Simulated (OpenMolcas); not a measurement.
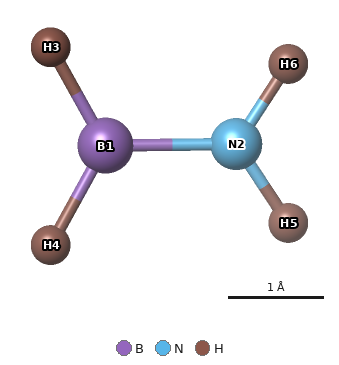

Fig. 1: The structure (ball-and-stick view, seen on its broad side; atoms are numbered from 1 in the order of the input). Bond lengths as drawn: B–H 1.20 Å, B–N 1.38 Å and H–N 1.01 Å.

BNH$_{4}$: single-point calculation

System: BNH$_{4}$.
Method: HF/ANO-XS-MB, RHF (OpenMolcas 26.06).

The geometry comes from this level: PBE0-D4/def2-TZVP.

The program's output:
```
--- Start Module: gateway ---

                                              &GATEWAY

                       available to each process: 1.9 GB of memory, 1 thread

++    Symmetry information:
      ---------------------

                    Character Table for C1

                             E
                    a        1  x, y, xy, Rz, z, xz, Ry, yz, Rx, I
--

++    Basis set information:
      ----------------------

      Basis set label: B.ANO-XS...2S1P.

      Electronic valence basis set:
      ------------------
      Associated Effective Charge   5.000000 au
      Associated Actual Charge      5.000000 au
      Nuclear Model: Finite nucleus - Gaussian distribution
        Gaussian exponent, Xi/bohr**(-2):  7.11787E+08

      Shell  nPrim  nBasis  Cartesian Spherical Contaminant
         s       8       2        X
         p       4       1        X

      Basis set label: N.ANO-XS...2S1P.

      Electronic valence basis set:
      ------------------
      Associated Effective Charge   7.000000 au
      Associated Actual Charge      7.000000 au
      Nuclear Model: Finite nucleus - Gaussian distribution
        Gaussian exponent, Xi/bohr**(-2):  6.28656E+08

      Shell  nPrim  nBasis  Cartesian Spherical Contaminant
         s       8       2        X
         p       4       1        X

      Basis set label: H.ANO-XS...1S.

      Electronic valence basis set:
      ------------------
      Associated Effective Charge   1.000000 au
      Associated Actual Charge      1.000000 au
      Nuclear Model: Finite nucleus - Gaussian distribution
        Gaussian exponent, Xi/bohr**(-2):  2.12482E+09

      Shell  nPrim  nBasis  Cartesian Spherical Contaminant
         s       4       1        X
--

++    Molecular structure info:
      -------------------------

                    ************************************************
                    **** Cartesian Coordinates / bohr, angstrom ****
                    ************************************************

     Center  Label                x              y              z                     x              y              z
        1      B1              -0.242263      -1.284258      -0.048377             -0.128200      -0.679600      -0.025600
        2      N2               0.276089       1.280100       0.020409              0.146100       0.677400       0.010800
        3      H3               0.426700      -2.585145       1.677132              0.225800      -1.368000       0.887500
        4      H4              -1.345485      -2.132934      -1.831523             -0.712000      -1.128700      -0.969200
        5      H5              -0.229791       2.482533      -1.362115             -0.121600       1.313700      -0.720800
        6      H6               1.194307       2.119139       1.457546              0.632000       1.121400       0.771300

                    ***************************************
                    *    InterNuclear Distances / bohr    *
                    ***************************************

               1 B1            2 N2            3 H3            4 H4            5 H5            6 H6
    1 B1       0.000000
    2 N2       2.617127        0.000000
    3 H3       2.262123        4.208033        0.000000
    4 H4       2.262069        4.208082        3.956740        0.000000
    5 H5       3.989333        1.900824        5.945533        4.771546        0.000000
    6 H6       3.989316        1.900650        4.771554        5.945472        3.179716        0.000000

                    *******************************************
                    *    InterNuclear Distances / angstrom    *
                    *******************************************

               1 B1            2 N2            3 H3            4 H4            5 H5            6 H6
    1 B1       0.000000
    2 N2       1.384924        0.000000
    3 H3       1.197064        2.226795        0.000000
    4 H4       1.197036        2.226821        2.093817        0.000000
    5 H5       2.111064        1.005873        3.146241        2.524994        0.000000
    6 H6       2.111055        1.005781        2.524998        3.146208        1.682633        0.000000

                    **************************************
                    *    Valence Bond Angles / degree    *
                    **************************************
                          Atom centers                 Phi
                      2 N2       1 B1       3 H3       119.00
                      2 N2       1 B1       4 H4       119.01
                      3 H3       1 B1       4 H4       121.99
                      1 B1       2 N2       5 H5       123.23
                      1 B1       2 N2       6 H6       123.24
                      5 H5       2 N2       6 H6       113.53

           ***************************************************************
           *              Valence Dihedral Angles / degree               *
           ***************************************************************
                    Atom centers                       Phi1     Phi2     Theta
           3 H3       1 B1       2 N2       5 H5        119.00   123.23   180.00
           3 H3       1 B1       2 N2       6 H6        119.00   123.24    -0.01
           4 H4       1 B1       2 N2       5 H5        119.01   123.23     0.01
           4 H4       1 B1       2 N2       6 H6        119.01   123.24   180.00
--

            Nuclear Potential Energy             32.31609304 au

--- Stop Module: gateway /rc=_RC_ALL_IS_WELL_ ---

--- Start Module: seward ---

                                              &SEWARD

                       available to each process: 1.9 GB of memory, 1 thread

               SEWARD will generate:
                  Multipole Moment integrals up to order  2
                  Kinetic Energy integrals
                  Nuclear Attraction integrals (finite nuclei - Gaussian type)
                  One-Electron Hamiltonian integrals
                  Velocity integrals
                  Orbital angular momentum around (  0.0429   0.1263  -0.0105 )
                  Velocity quadrupole around (  0.0429   0.1263  -0.0105 )
                  Two-Electron Repulsion integrals

                   Integrals are discarded if absolute value <: 1.00E-14
                   Integral cutoff threshold is set to       <: 1.00E-16

            Nuclear Potential Energy             32.31609304 au

      Basis set specifications :
      Symmetry species         a
      Basis functions           14

--- Stop Module: seward /rc=_RC_ALL_IS_WELL_ ---
--- Module seward spent 1 second ---

--- Start Module: scf ---

                                                &SCF

                       available to each process: 1.9 GB of memory, 1 thread

++    Input section:
      --------------

      Header of the integral files:

      Cartesian coordinates in angstrom:
      -----------------------------------------------------
      No.  Label        X            Y            Z
      -----------------------------------------------------
       1   B1        -0.12820000  -0.67960000  -0.02560000
       2   N2         0.14610000   0.67740000   0.01080000
       3   H3         0.22580000  -1.36800000   0.88750000
       4   H4        -0.71200000  -1.12870000  -0.96920000
       5   H5        -0.12160000   1.31370000  -0.72080000
       6   H6         0.63200000   1.12140000   0.77130000
      -----------------------------------------------------
      Nuclear repulsion energy =   32.31609304
--

++    Orbital specifications:
      -----------------------

      Symmetry species               1
                                     a
      Frozen orbitals                0
      Occupied orbitals              8
      Secondary orbitals             6
      Deleted orbitals               0
      Total number of orbitals      14
      Number of basis functions     14
--

      Molecular charge                           0.000

++    Optimization specifications:
      ----------------------------

      SCF Algorithm: Conventional
      Minimized density differences are used
      Number of density matrices in core                 5
      Maximum number of NDDO SCF iterations            400
      Maximum number of HF SCF iterations              400
      Threshold for SCF energy change             1.00E-09
      Threshold for density matrix                1.00E-04
      Threshold for Fock matrix                   1.50E-04
      Threshold for linear dependence             1.00E-09
      Threshold at which DIIS is turned on        1.50E-01
      Maximum depth in the DIIS procedure                5
      Maximum depth in the BFGS Hessian update          30
      Threshold at which QNR/C2DIIS is turned on  7.50E-02
      Threshold for Norm(delta) (QNR/C2DIIS)      1.00E-03
      All orbitals punched on: SCFORB
--

      Input vectors read from INPORB
      Orbital file label: *Guess orbitals

++ Convergence information
                                   SCF        iterations: Energy and convergence statistics

Iter     Tot. SCF        One-elec.       Two-elec.     Energy      Max Dij or  Max Fij      DNorm      TNorm      AccCon     Time
         Energy          Energy          Energy        Change      Delta Norm                                                in Sec.
   1   -81.236080304  -172.042542094    58.490368750   0.00E+00    1.67E-01*   1.13E-01*    4.96E+00   2.85E+01   None         0.
   2   -81.312655370  -171.690661872    58.061913461  -7.66E-02*   7.23E-02*   5.58E-02*    9.36E-01   2.84E+01   EDIIS        0.
   3   -81.318397052  -172.150177900    58.515687808  -5.74E-03*   1.83E-02*   1.35E-02*    2.47E-01   2.85E+01   c2DIIS       0.
   4   -81.319227883  -171.954998257    58.319677334  -8.31E-04*   8.91E-03*   7.33E-03*    4.77E-02   2.84E+01   QNRc2DIIS    0.
   5   -81.319332972  -172.037651243    58.402225231  -1.05E-04*   2.60E-03*   2.50E-03*    5.97E-03   2.85E+01   QNRc2DIIS    0.
   6   -81.319359876  -172.011801336    58.376348419  -2.69E-05*   7.91E-04    4.08E-04*    1.02E-03   2.85E+01   QNRc2DIIS    0.
   7   -81.319360950  -172.010280148    58.374826158  -1.07E-06*   2.76E-04    8.34E-05     2.07E-04   2.85E+01   QNRc2DIIS    0.
   8   -81.319361015  -172.010489405    58.375035350  -6.50E-08*   6.80E-06    2.82E-06     4.38E-05   2.85E+01   QNRc2DIIS    0.
   9   -81.319361015  -172.010482103    58.375028048  -8.37E-11    9.20E-07    4.24E-07     6.62E-05   2.85E+01   QNRc2DIIS    0.

       Convergence after   9 Iterations
--

 *****************************************************************************************************************************
 *                                             SCF/KS-DFT Program, Final results                                             *
 *                                                       Final Results                                                       *
 *****************************************************************************************************************************

::    Total SCF energy                                -81.3193610146
      One-electron energy                            -172.0104821029
      Two-electron energy                              58.3750280480
      Nuclear repulsion energy                         32.3160930402
      Kinetic energy (interpolated)                    81.2633777998
      Virial theorem                                    1.0006889108
      Total spin, S(S+1)                                0.0000000000
      Total spin, S                                     0.0000000000
      Max non-diagonal density matrix element           0.0000017307
      Max non-diagonal Fock matrix element              0.0000002301

      All orbitals with orbital energies smaller than  E(LUMO)+0.5 are printed

++    Molecular orbitals:
      -------------------

      Title: SCF orbitals

      Molecular orbitals for symmetry species 1: a

          Orbital            1         2         3         4         5         6         7         8         9        10
          Energy          -15.5918   -7.7604   -1.1991   -0.7711   -0.7196   -0.5891   -0.5001   -0.4991    0.1377    0.3940
          Occ. No.          2.0000    2.0000    2.0000    2.0000    2.0000    2.0000    2.0000    2.0000    0.0000    0.0000

          Orbital           11        12
          Energy            0.4778    0.5104
          Occ. No.          0.0000    0.0000

--

++    Molecular charges:
      ------------------

      Mulliken charges per centre and basis function type
      ---------------------------------------------------

                B1      N2      H3      H4      H5      H6
      1s       2.0003  1.9999  1.0090  1.0090  0.7448  0.7448
      2s       0.8842  1.4856  0.0000  0.0000  0.0000  0.0000
      2px      0.5030  1.5279  0.0000  0.0000  0.0000  0.0000
      2pz      0.8517  1.2753  0.0000  0.0000  0.0000  0.0000
      2py      0.6982  1.2661  0.0000  0.0000  0.0000  0.0000
      Total    4.9375  7.5548  1.0090  1.0090  0.7448  0.7448

      N-E      0.0625 -0.5548 -0.0090 -0.0090  0.2552  0.2552

      Total electronic charge=   16.000000

      Total            charge=   -0.000000
--

++    Static properties:
      ------------------

      LoProp Charges per center

                   B1       N2       H3       H4       H5       H6
      Nuclear      5.0000   7.0000   1.0000   1.0000   1.0000   1.0000
      Electronic  -5.0925  -7.2628  -1.0135  -1.0135  -0.8088  -0.8088

      Total       -0.0925  -0.2628  -0.0135  -0.0135   0.1912   0.1912
--

++    Natural Bond Order analysis
      ---------------------------
      Based on LoProp computed density
      -------------------------------------------------------------------------------------
      Atom A       Atom B       Bond Order
      -------------------------------------------------------------------------------------
      NBO located      0.993 non-bonded electrons on atom B1
      NBO located      1.000 non-bonded electrons on atom N2
      NBO located      0.911 non-bonded electrons on atom N2
      The remaining    6.915 electrons are to be considered as diffuse
--

++    Molecular properties:
      ---------------------

      Charge (e):
                      =   -0.0000
      Dipole Moment (debye):
      Origin of the operator (angstrom)=    0.0227    0.0669   -0.0056
                   X=  5.3030E-01               Y=  2.6250E+00               Z=  7.0378E-02           Total=  2.6790E+00
      Quadrupole Moment (debye*angstrom):
      Origin of the operator (angstrom)=    0.0227    0.0669   -0.0056
                  XX= -1.6663E+01              XY= -7.2758E-02              XZ=  2.8659E-02              YY= -1.7003E+01
                  YZ= -1.6857E-02              ZZ= -1.6604E+01
      In traceless form (debye*angstrom)
                  XX=  1.4089E-01              XY= -1.0914E-01              XZ=  4.2989E-02              YY= -3.6996E-01
                  YZ= -2.5285E-02              ZZ=  2.2906E-01
--

--- Stop Module: scf /rc=_RC_ALL_IS_WELL_ ---

.##################.
.# Happy landing! #.
.##################.

    Timing: Wall=2.31 User=1.74 System=0.53
```

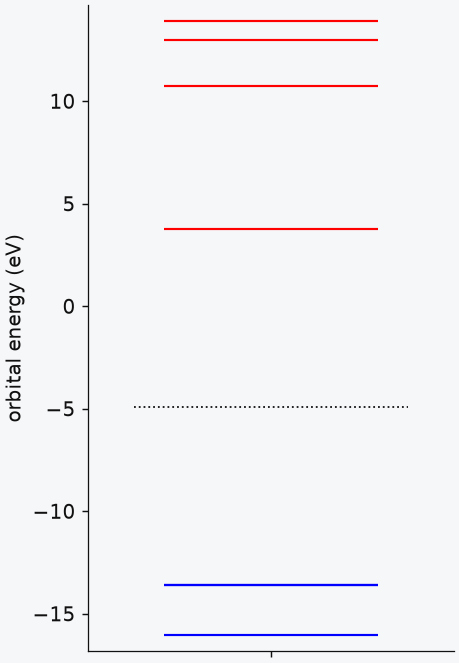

Fig. 2: Orbital energies near the frontier; the dotted line parts filled from empty levels, and levels within 0.02 eV of each other stand side by side. Highest filled −13.58 eV, lowest empty 3.75 eV, 17.33 eV apart.

The run was set up as follows.

Input:
```
&GATEWAY
COORD
6
angstrom
B       -0.128200      -0.679600      -0.025600
N        0.146100       0.677400       0.010800
H        0.225800      -1.368000       0.887500
H       -0.712000      -1.128700      -0.969200
H       -0.121600       1.313700      -0.720800
H        0.632000       1.121400       0.771300
BASIS
ANO-XS-MB
GROUP
NoSym
&SEWARD
&SCF
PRORBITALS
1 1
```

Command:
```bash
export MOLCAS_MEM=1860
pymolcas step1.inp > step1.log
```

Key numbers:

- outcome: converged
- total energy: −81.319361 hartree
- basis functions: 14
- HOMO: −13.58 eV
- LUMO: 3.75 eV
- dipole moment: 2.68 debye
- hardware: 1 thread of Arm Neoverse N1, 24 GiB of memory available, shared host
- wall time: 2.7 s
- peak memory: 0.37 GiB

Remarks:

These settings are looser than, or depart from, a standard set-up, so the numbers are not reference values for this system. The record of the run, not the program, notes: basis set made for a relativistic Hamiltonian, run without one.
